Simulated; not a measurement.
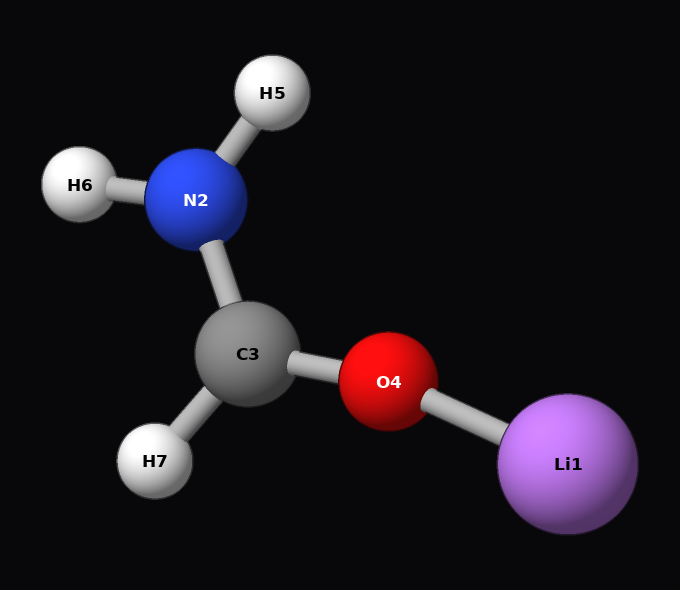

The questions are on Mulliken charges. The species has charge +1 and is a spin singlet. The computed structure is the end point of a PBE-D4/def2-SVP optimisation. No frequency run is at hand to confirm it as a minimum. Properties computed with RKS PBE-D4/def2-SVP.

Give the Mulliken charges atom by atom.

```csv
atom,value (e)
Li1,0.81
N2,−0.03
C3,0.19
O4,−0.40
H5,0.17
H6,0.18
H7,0.08
```

Mulliken values depend strongly on the basis set and can even reverse the polarity of a bond.

Timing: the run behind this (7 atoms in its input) took 11 s of wall time on 2 threads of Arm Neoverse V1. The host was shared, and the program was a development build.
